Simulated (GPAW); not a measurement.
Property calculation, with input and output: SiH2SF

- system: SiH2SF, multiplicity 2, SMILES F[SiH2][S]
- method: AM05/dzp, UKS, scalar-relativistic datasets (GPAW 26.7.0)

Some settings of this run were made unusual or wrong on purpose. The geometry comes from this level: PBE0-D4/def2-TZVP.

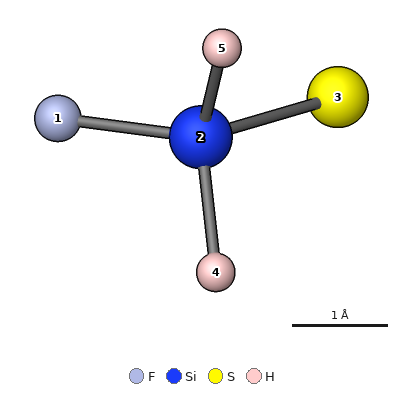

Figure 1. The structure (ball-and-stick view, seen at a tilt; atoms are numbered from 1 in the order of the input). Bond lengths as drawn: F–Si 1.60 Å, H–Si 1.48 Å and S–Si 2.10 Å.

Input (calc.py)
```python
import numpy as np
from ase import Atoms
from ase.units import Debye
from gpaw import GPAW, setup_paths
from gpaw.atom.configurations import parameters
from gpaw.atom.generator import Generator
from gpaw.utilities.adjust_cell import adjust_cell

molecule = Atoms(["F", "Si", "S", "H", "H"],
    positions=[[ -0.324300,  -0.023300,   1.585400],
               [  0.086000,  -0.081000,   0.044500],
               [ -1.148000,   1.061300,  -1.211000],
               [ -0.023500,  -1.493100,  -0.391000],
               [  1.459700,   0.462600,  -0.069300]])
adjust_cell(molecule, 4.5, h=0.18)
molecule.set_initial_magnetic_moments([0.333333, 0.333333, 0.333333, 0.0, 0.0])

for symbol in ["F", "H", "S", "Si"]:
    Generator(symbol, xcname="AM05", scalarrel=True, nofiles=True, txt=None).run(**parameters[symbol])
setup_paths.insert(0, ".")

calc = GPAW(mode="lcao",
            xc="AM05",
            basis="dzp",
            maxiter=65,
            h=0.18,
            occupations={"name": "fermi-dirac", "width": 0.0, "fixmagmom": True},
            convergence={"energy": 0.5, "density": 0.5, "eigenstates": 1.0},
            txt="-")
molecule.calc = calc

energy = molecule.get_potential_energy()
print(f"Energy: {energy:.5f} eV")
forces = molecule.get_forces()
print("Forces (eV/Ang)")
for symbol, f in zip(molecule.symbols, forces):
    print(f'{symbol:2} {f[0]:9.4f} {f[1]:9.4f} {f[2]:9.4f}')
dipole = molecule.get_dipole_moment() / Debye
print(f"Dipole = {np.linalg.norm(dipole):.3f} D")
```

Run on 1 thread of Arm Neoverse V2, 24 GiB of memory available, shared host.

Run as:
```bash
python3 calc.py
```

What the program printed
```
__  _  _
 | _ |_)|_||  |
 |__||  | ||/\| - 26.7.0

units:  Angstrom and eV
cores:  1
OpenMP: False

Versions:
  Python: 3.12.14
  ASE:    3.29.0
  Numpy:  2.5.5
  Scipy:  1.18.1
  Libxc:  7.0.0

        _gpaw.cpython-312-aarch64-linux-gnu.so

Input parameters:
  mode=LCAO(),
  basis={'default': 'dzp'},
  convergence={'energy': 0.5, 'density': 0.5, 'eigenstates': 1.0},
  h=0.18,
  maxiter=65,
  occupations=Occupations(name='fermi-dirac', width=0.0, fixmagmom=True),
  xc=XC(name='AM05')
         .-----------------------------.
        /|                             |
       / |                             |
      /  |                             |
     /   |                             |
    /    |                             |
   /     |                             |
  /      |                             |
 *       |                             |
 |       |                             |
 |       |         F                   |
 |       |              H              |
 |       |        S Si                 |
 |       |         H                   |
 |       |                             |
 |       .-----------------------------.
 |      /                             /
 |     /                             /
 |    /                             /
 |   /                             /
 |  /                             /
 | /                             /
 |/                             /
 *-----------------------------*

Atoms  # Å, Bohr magnetons
|   | symbol |        x |        y |        z |    initial magnetic moments |
|---|--------|----------|----------|----------|-----------------------------|
| 0 |      F | 5.639850 | 6.312600 | 7.518200 | ( 0.0000,  0.0000,  0.3333) |
| 1 |     Si | 6.050150 | 6.254900 | 5.977300 | ( 0.0000,  0.0000,  0.3333) |
| 2 |      S | 4.816150 | 7.397200 | 4.721800 | ( 0.0000,  0.0000,  0.3333) |
| 3 |      H | 5.940650 | 4.842800 | 5.541800 | ( 0.0000,  0.0000,  0.0000) |
| 4 |      H | 7.423850 | 6.798500 | 5.863500 | ( 0.0000,  0.0000,  0.0000) |

Unit cell  # Å
| periodic |         x |         y |         z |   lengths |    angles |
|----------|-----------|-----------|-----------|-----------|-----------|
|       no | 12.240000 |  0.000000 |  0.000000 | 12.240000 | 90.000000 |
|       no |  0.000000 | 12.240000 |  0.000000 | 12.240000 | 90.000000 |
|       no |  0.000000 |  0.000000 | 12.240000 | 12.240000 | 90.000000 |

Number of symmetries: 1
Symmetry operations  # r_c * U_cc + t_c -> r_c
|   | kind |            matrix            |
|---|------|------------------------------|
| 0 |  E   |  1, 0, 0,  0, 1, 0,  0, 0, 1 |

BZ-sampling:
  Number of BZ points: 1
  Number of IBZ points: 1

  Monkhorst-Pack size: [1, 1, 1]
  Monkhorst-Pack shift: [0, 0, 0]

K-points  # in reciprocal-cell coordinates
|   |                                coordinates |     weight |
|---|--------------------------------------------|------------|
| 0 | (  0.00000000,   0.00000000,   0.00000000) | 1.00000000 |

basis functions: 49
Spin-components: 2 (collinear spins)
Bands:           14
Projectors:      21
Spin-degeneracy: 1
Datatype:        <class 'float'>

  Storage: CPU
  Wave functions: 10_976 bytes (10_976 per core)

Parallelization:
  kpt:    1
  domain: 1
  band:   1

Density:
  Valence electrons: 19.0
  Components: 2
  Grid points: [68 68 68]
  Charge: 0.0  # |e|

Potential:
  Grid points: [68 68 68]

species:
  F:
    name:    Fluorine
    Z:       9.0
    valence: 7
    core:    2
    charge:  0.0  # [|e|]
    file:    F.AM05
    compensation charges:
      type: gauss
      rc: 0.20  # [Å]
      lmax: 2
    cutoffs:
      filter: 1.14  # [Å]
      core: 0.74  # [Å]
    projectors
    | kind |    occ | energy [eV] | rcut [Å] |
    |------|--------|-------------|----------|
    |   2s |  2.000 |     -29.622 |    0.635 |
    |   2p |  5.000 |     -11.035 |    0.635 |
    |    s |        |      -2.411 |    0.635 |
    |    p |        |      16.177 |    0.635 |
    |    d |        |       0.000 |    0.635 |

    LCAO basis set for F:
      Name: dzp
      File: F.dzp.basis.gz
      Number of radial functions: 5
      Number of spherical harmonics: 13
        l=0, rc=3.8594 Bohr: 2s-sz confined orbital
        l=1, rc=4.8750 Bohr: 2p-sz confined orbital
        l=0, rc=2.0156 Bohr: 2s-dz split-valence wave
        l=1, rc=2.6094 Bohr: 2p-dz split-valence wave
        l=2, rc=4.8750 Bohr: d-type Gaussian polarization
      Number of RI-basis functions 0

  Si:
    name:    Silicon
    Z:       14.0
    valence: 4
    core:    10
    charge:  0.0  # [|e|]
    file:    Si.AM05
    compensation charges:
      type: gauss
      rc: 0.33  # [Å]
      lmax: 2
    cutoffs:
      filter: 1.86  # [Å]
      core: 2.06  # [Å]
    projectors
    | kind |    occ | energy [eV] | rcut [Å] |
    |------|--------|-------------|----------|
    |   3s |  2.000 |     -10.727 |    1.058 |
    |   3p |  2.000 |      -4.032 |    1.058 |
    |    s |        |      16.485 |    1.058 |
    |    p |        |      23.180 |    1.058 |
    |    d |        |       0.000 |    1.058 |

    LCAO basis set for Si:
      Name: dzp
      File: Si.dzp.basis.gz
      Number of radial functions: 5
      Number of spherical harmonics: 13
        l=0, rc=6.8594 Bohr: 3s-sz confined orbital
        l=1, rc=9.0625 Bohr: 3p-sz confined orbital
        l=0, rc=3.8906 Bohr: 3s-dz split-valence wave
        l=1, rc=5.2344 Bohr: 3p-dz split-valence wave
        l=2, rc=9.0625 Bohr: d-type Gaussian polarization
      Number of RI-basis functions 0

  S:
    name:    Sulfur
    Z:       16.0
    valence: 6
    core:    10
    charge:  0.0  # [|e|]
    file:    S.AM05
    compensation charges:
      type: gauss
      rc: 0.24  # [Å]
      lmax: 2
    cutoffs:
      filter: 1.77  # [Å]
      core: 1.66  # [Å]
    projectors
    | kind |    occ | energy [eV] | rcut [Å] |
    |------|--------|-------------|----------|
    |   3s |  2.000 |     -17.141 |    0.974 |
    |   3p |  4.000 |      -6.951 |    0.979 |
    |    s |        |      10.071 |    0.974 |
    |    p |        |      20.260 |    0.979 |
    |    d |        |       0.000 |    0.900 |

    LCAO basis set for S:
      Name: dzp
      File: S.dzp.basis.gz
      Number of radial functions: 5
      Number of spherical harmonics: 13
        l=0, rc=5.5156 Bohr: 3s-sz confined orbital
        l=1, rc=6.9375 Bohr: 3p-sz confined orbital
        l=0, rc=3.0469 Bohr: 3s-dz split-valence wave
        l=1, rc=3.9375 Bohr: 3p-dz split-valence wave
        l=2, rc=6.9375 Bohr: d-type Gaussian polarization
      Number of RI-basis functions 0

  H:
    name:    Hydrogen
    Z:       1.0
    valence: 1
    core:    0
    charge:  0.0  # [|e|]
    file:    H.AM05
    compensation charges:
      type: gauss
      rc: 0.15  # [Å]
      lmax: 2
    cutoffs:
      filter: 0.85  # [Å]
      core: 0.53  # [Å]
    projectors
    | kind |    occ | energy [eV] | rcut [Å] |
    |------|--------|-------------|----------|
    |   1s |  1.000 |      -6.332 |    0.476 |
    |    s |        |      20.879 |    0.476 |
    |    p |        |       0.000 |    0.476 |

    LCAO basis set for H:
      Name: dzp
      File: H.dzp.basis.gz
      Number of radial functions: 3
      Number of spherical harmonics: 5
        l=0, rc=6.4219 Bohr: 1s-sz confined orbital
        l=0, rc=3.6094 Bohr: 1s-dz split-valence wave
        l=1, rc=6.4219 Bohr: p-type Gaussian polarization
      Number of RI-basis functions 0

Reference energy: -21415.617006  # eV

eigensolver:
  <gpaw.new.lcao.eigensolver.LCAOEigensolver object at 0xf663e4683da0>
density mixing:
  MSR1-Mixer
  Pratt-step length: 0.05
  Maximum mixing coefficient: 0.75
  Old densities: 10
  SVD Regularization: 0.005
  Good broyden scale: 1.0
  Trust region scale: 1.0
  Backstep threshold: 4.0
  History deletion threshold: 6.0
  Fourier metric: weight=20.0, sigma=0.015

occupation numbers:
  Fixed magnetic moment: 1.000
  # Zero width

FastPoissonSolver using
    Stencil: 6*3+1=19 point O(h^6) finite-difference Laplacian
    FFT axes: []
    FST axes: [np.int64(0), np.int64(1), np.int64(2)]

xc functional:
  name: AM05 with 2 nearest neighbor stencil
interpolation: tri-quintic # 5. degree polynomial

         .-----------------------------.
        /|                             |
       / |                             |
      /  |                             |
     /   |                             |
    /    |                             |
   /     |                             |
  /      |                             |
 *       |                             |
 |       |                             |
 |       |         F                   |
 |       |              H              |
 |       |        S Si                 |
 |       |         H                   |
 |       |                             |
 |       .-----------------------------.
 |      /                             /
 |     /                             /
 |    /                             /
 |   /                             /
 |  /                             /
 | /                             /
 |/                             /
 *-----------------------------*

Atoms  # Å, Bohr magnetons
|   | symbol |        x |        y |        z |    initial magnetic moments |
|---|--------|----------|----------|----------|-----------------------------|
| 0 |      F | 5.639850 | 6.312600 | 7.518200 | ( 0.0000,  0.0000,  0.3333) |
| 1 |     Si | 6.050150 | 6.254900 | 5.977300 | ( 0.0000,  0.0000,  0.3333) |
| 2 |      S | 4.816150 | 7.397200 | 4.721800 | ( 0.0000,  0.0000,  0.3333) |
| 3 |      H | 5.940650 | 4.842800 | 5.541800 | ( 0.0000,  0.0000,  0.0000) |
| 4 |      H | 7.423850 | 6.798500 | 5.863500 | ( 0.0000,  0.0000,  0.0000) |

Unit cell  # Å
| periodic |         x |         y |         z |   lengths |    angles |
|----------|-----------|-----------|-----------|-----------|-----------|
|       no | 12.240000 |  0.000000 |  0.000000 | 12.240000 | 90.000000 |
|       no |  0.000000 | 12.240000 |  0.000000 | 12.240000 | 90.000000 |
|       no |  0.000000 |  0.000000 | 12.240000 | 12.240000 | 90.000000 |

Number of symmetries: 1
Symmetry operations  # r_c * U_cc + t_c -> r_c
|   | kind |            matrix            |
|---|------|------------------------------|
| 0 |  E   |  1, 0, 0,  0, 1, 0,  0, 0, 1 |

BZ-sampling:
  Number of BZ points: 1
  Number of IBZ points: 1

  Monkhorst-Pack size: [1, 1, 1]
  Monkhorst-Pack shift: [0, 0, 0]

K-points  # in reciprocal-cell coordinates
|   |                                coordinates |     weight |
|---|--------------------------------------------|------------|
| 0 | (  0.00000000,   0.00000000,   0.00000000) | 1.00000000 |

basis functions: 49
Spin-components: 2 (collinear spins)
Bands:           14
Projectors:      21
Spin-degeneracy: 1
Datatype:        <class 'float'>

  Storage: CPU
  Wave functions: 10_976 bytes (10_976 per core)

Parallelization:
  kpt:    1
  domain: 1
  band:   1

Density:
  Valence electrons: 19.0
  Components: 2
  Grid points: [68 68 68]
  Charge: 0.0  # |e|

Potential:
  Grid points: [68 68 68]

species:
  F:
    name:    Fluorine
    Z:       9.0
    valence: 7
    core:    2
    charge:  0.0  # [|e|]
    file:    F.AM05
    compensation charges:
      type: gauss
      rc: 0.20  # [Å]
      lmax: 2
    cutoffs:
      filter: 1.14  # [Å]
      core: 0.74  # [Å]
    projectors
    | kind |    occ | energy [eV] | rcut [Å] |
    |------|--------|-------------|----------|
    |   2s |  2.000 |     -29.622 |    0.635 |
    |   2p |  5.000 |     -11.035 |    0.635 |
    |    s |        |      -2.411 |    0.635 |
    |    p |        |      16.177 |    0.635 |
    |    d |        |       0.000 |    0.635 |

    LCAO basis set for F:
      Name: dzp
      File: F.dzp.basis.gz
      Number of radial functions: 5
      Number of spherical harmonics: 13
        l=0, rc=3.8594 Bohr: 2s-sz confined orbital
        l=1, rc=4.8750 Bohr: 2p-sz confined orbital
        l=0, rc=2.0156 Bohr: 2s-dz split-valence wave
        l=1, rc=2.6094 Bohr: 2p-dz split-valence wave
        l=2, rc=4.8750 Bohr: d-type Gaussian polarization
      Number of RI-basis functions 0

  Si:
    name:    Silicon
    Z:       14.0
    valence: 4
    core:    10
    charge:  0.0  # [|e|]
    file:    Si.AM05
    compensation charges:
      type: gauss
      rc: 0.33  # [Å]
      lmax: 2
    cutoffs:
      filter: 1.86  # [Å]
      core: 2.06  # [Å]
    projectors
    | kind |    occ | energy [eV] | rcut [Å] |
    |------|--------|-------------|----------|
    |   3s |  2.000 |     -10.727 |    1.058 |
    |   3p |  2.000 |      -4.032 |    1.058 |
    |    s |        |      16.485 |    1.058 |
    |    p |        |      23.180 |    1.058 |
    |    d |        |       0.000 |    1.058 |

    LCAO basis set for Si:
      Name: dzp
      File: Si.dzp.basis.gz
      Number of radial functions: 5
      Number of spherical harmonics: 13
        l=0, rc=6.8594 Bohr: 3s-sz confined orbital
        l=1, rc=9.0625 Bohr: 3p-sz confined orbital
        l=0, rc=3.8906 Bohr: 3s-dz split-valence wave
        l=1, rc=5.2344 Bohr: 3p-dz split-valence wave
        l=2, rc=9.0625 Bohr: d-type Gaussian polarization
      Number of RI-basis functions 0

  S:
    name:    Sulfur
    Z:       16.0
    valence: 6
    core:    10
    charge:  0.0  # [|e|]
    file:    S.AM05
    compensation charges:
      type: gauss
      rc: 0.24  # [Å]
      lmax: 2
    cutoffs:
      filter: 1.77  # [Å]
      core: 1.66  # [Å]
    projectors
    | kind |    occ | energy [eV] | rcut [Å] |
    |------|--------|-------------|----------|
    |   3s |  2.000 |     -17.141 |    0.974 |
    |   3p |  4.000 |      -6.951 |    0.979 |
    |    s |        |      10.071 |    0.974 |
    |    p |        |      20.260 |    0.979 |
    |    d |        |       0.000 |    0.900 |

    LCAO basis set for S:
      Name: dzp
      File: S.dzp.basis.gz
      Number of radial functions: 5
      Number of spherical harmonics: 13
        l=0, rc=5.5156 Bohr: 3s-sz confined orbital
        l=1, rc=6.9375 Bohr: 3p-sz confined orbital
        l=0, rc=3.0469 Bohr: 3s-dz split-valence wave
        l=1, rc=3.9375 Bohr: 3p-dz split-valence wave
        l=2, rc=6.9375 Bohr: d-type Gaussian polarization
      Number of RI-basis functions 0

  H:
    name:    Hydrogen
    Z:       1.0
    valence: 1
    core:    0
    charge:  0.0  # [|e|]
    file:    H.AM05
    compensation charges:
      type: gauss
      rc: 0.15  # [Å]
      lmax: 2
    cutoffs:
      filter: 0.85  # [Å]
      core: 0.53  # [Å]
    projectors
    | kind |    occ | energy [eV] | rcut [Å] |
    |------|--------|-------------|----------|
    |   1s |  1.000 |      -6.332 |    0.476 |
    |    s |        |      20.879 |    0.476 |
    |    p |        |       0.000 |    0.476 |

    LCAO basis set for H:
      Name: dzp
      File: H.dzp.basis.gz
      Number of radial functions: 3
      Number of spherical harmonics: 5
        l=0, rc=6.4219 Bohr: 1s-sz confined orbital
        l=0, rc=3.6094 Bohr: 1s-dz split-valence wave
        l=1, rc=6.4219 Bohr: p-type Gaussian polarization
      Number of RI-basis functions 0

Reference energy: -21415.617006  # eV

eigensolver:
  <gpaw.new.lcao.eigensolver.LCAOEigensolver object at 0xf663e4582060>
density mixing:
  MSR1-Mixer
  Pratt-step length: 0.05
  Maximum mixing coefficient: 0.75
  Old densities: 10
  SVD Regularization: 0.005
  Good broyden scale: 1.0
  Trust region scale: 1.0
  Backstep threshold: 4.0
  History deletion threshold: 6.0
  Fourier metric: weight=20.0, sigma=0.015

occupation numbers:
  Fixed magnetic moment: 1.000
  # Zero width

FastPoissonSolver using
    Stencil: 6*3+1=19 point O(h^6) finite-difference Laplacian
    FFT axes: []
    FST axes: [np.int64(0), np.int64(1), np.int64(2)]

xc functional:
  name: AM05 with 2 nearest neighbor stencil
interpolation: tri-quintic # 5. degree polynomial

Initialization done in: 7.223 s

convergence criteria:
- Maximum [total energy] change in last 3 cyles: 0.5 eV / valence electron
- Maximum integral of absolute [dens]ity change: 0.5 electrons / valence electron
- Maximum integral of absolute [eigenst]ate change: 1 eV^2 / valence electron
maximum number of iterations: 65

SCF iterations
|iter     |     time |      energy | eigst |  dens |  magmom |
|---------|----------|-------------|-------|-------|---------|
|iter:   1| 00:00:07 |  -19.814336 |      c|       |  +0.9989|
|iter:   2| 00:00:09 |  -19.698318 |      c| -0.70c|  +0.9989|
|iter:   3| 00:00:11 |  -19.313503c|      c| -0.73c|  +0.9997|

Converged in 3 steps
SCF loop duration: 4.064 s (1.355 s/step)
Energy contributions relative to reference atoms: (reference = -21415.617006)

Energy contributions:
  Kinetic:          27.019746
  Coulomb:         -29.929956
  Zero:              3.234455
  External:          0.000000
  Xc:              -19.637749
  Entropy:           0.000000
  Spinorbit:         0.000000
  ----------------------------
  Free energy:     -19.313503
  Extrapolated:    -19.313503

dipole moment: (0.079627, -0.039205, -0.128678)  # |e|*Ang

Total magnetic moment: (0.000000, 0.000000, 0.999663)

Local magnetic moments
|        x |        y |        z |
|----------|----------|----------|
| 0.000000 | 0.000000 | 0.073169 |  # F    0
| 0.000000 | 0.000000 | 0.033964 |  # Si   1
| 0.000000 | 0.000000 | 0.350785 |  # S    2
| 0.000000 | 0.000000 | 0.008592 |  # H    3
| 0.000000 | 0.000000 | 0.008587 |  # H    4

Fermi levels: -6.768, -6.175
Eigenvalues  # (at kpt = [0.000, 0.000, 0.000])
| band index |      eig [eV] | occ [0-1] |      eig [eV] | occ [0-1] |
|------------|---------------|-----------|---------------|-----------|
|          0 |       -29.739 |     1.000 |       -29.565 |     1.000 |
|          1 |       -18.097 |     1.000 |       -17.506 |     1.000 |
|          2 |       -13.692 |     1.000 |       -13.483 |     1.000 |
|          3 |       -11.144 |     1.000 |       -10.980 |     1.000 |
|          4 |       -10.961 |     1.000 |       -10.792 |     1.000 |
|          5 |       -10.593 |     1.000 |       -10.387 |     1.000 |
|          6 |        -8.884 |     1.000 |        -8.647 |     1.000 |
|          7 |        -8.330 |     1.000 |        -8.023 |     1.000 |
|          8 |        -7.135 |     1.000 |        -6.404 |     1.000 |
|          9 |        -6.768 |     1.000 |        -6.175 |     0.000 |
|         10 |        -0.342 |     0.000 |        -0.203 |     0.000 |
|         11 |         0.254 |     0.000 |         0.470 |     0.000 |
|         12 |         1.091 |     0.000 |         1.232 |     0.000 |
|         13 |         1.712 |     0.000 |         1.960 |     0.000 |

Gap: 0.367 eV
Transition (v -> c):
  (s=0, k=0, n=8, [0.00, 0.00, 0.00]) -> (s=0, k=0, n=9, [0.00, 0.00, 0.00])
No difference between direct/indirect transitions
vacuum-level: 0.000  # V
Energy: -19.31350 eV

Forces  # eV/Ang
|        x |        y |        z |
|----------|----------|----------|
| -0.58387 |  0.08503 |  2.34062 |  # F    0
| -0.34873 |  0.37046 | -0.65660 |  # Si   1
| -0.00810 | -0.01241 | -0.05032 |  # S    2
| -0.04795 | -1.50678 | -0.52079 |  # H    3
|  1.49998 |  0.52270 | -0.17882 |  # H    4

Force computation time: 0.261  # s
Forces (eV/Ang)
F    -0.5839    0.0850    2.3406
Si   -0.3487    0.3705   -0.6566
S    -0.0081   -0.0124   -0.0503
H    -0.0479   -1.5068   -0.5208
H     1.5000    0.5227   -0.1788
Dipole = 0.751 D
```

Outcome

```tsv
quantity	value
outcome	converged
energy relative to the program's reference atoms	−19.3135 eV
basis functions	49
largest force	2.414 eV/Å
dipole moment	0.75 D
wall time	13 s
peak memory	1.1 GiB
```

Some settings of this run were drawn to be unusual or wrong (conv set to {"energy": 0.5, "density": 0.5, "eigenstates": 1.0}). It converged; results that depend on the unusual settings are not reference values. Further notes kept with the run: datasets made with stock radii, not tested.
